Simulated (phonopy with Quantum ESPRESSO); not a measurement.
# Vibrational modes of C

Two layers of C, a = 2.459 Å in the plane. Drawn are three of the zone-centre modes. The arrows give direction and relative size of each atom's displacement. Modes computed with PBEsol+D3(BJ) in Quantum ESPRESSO and phonopy from the forces in 1 × 1 × 1 supercells with displaced atoms (15 × 15 × 1 k-points for the unit cell).

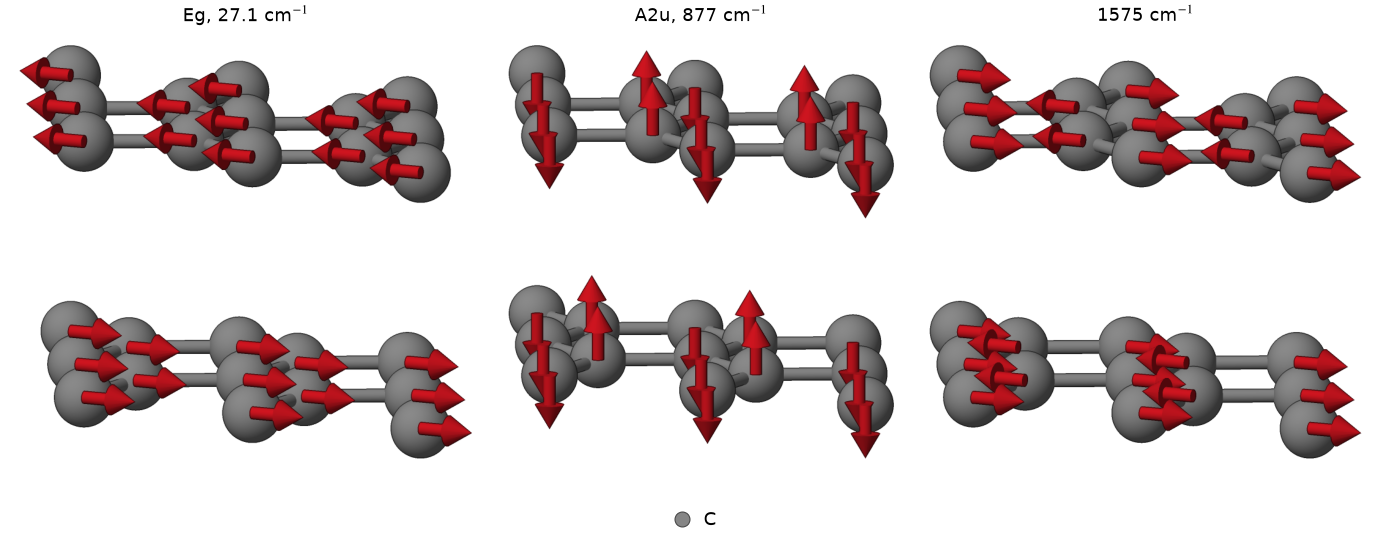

- The Eg mode at 27.1 cm⁻¹ is twofold, so the motion can also point elsewhere.
- The A2u mode at 877 cm⁻¹.
- The mode at 1575 cm⁻¹ is twofold, so the motion can also point elsewhere.

Measured cost: 27 s on 8 threads of Arm Neoverse V2, shared host (Quantum ESPRESSO, forces on displaced supercells, PBEsol+D3(BJ), C, 4 atoms, k-mesh 15×15×1, supercell 1×1×1).

[This study's Quantum ESPRESSO runs used version 7.5.]
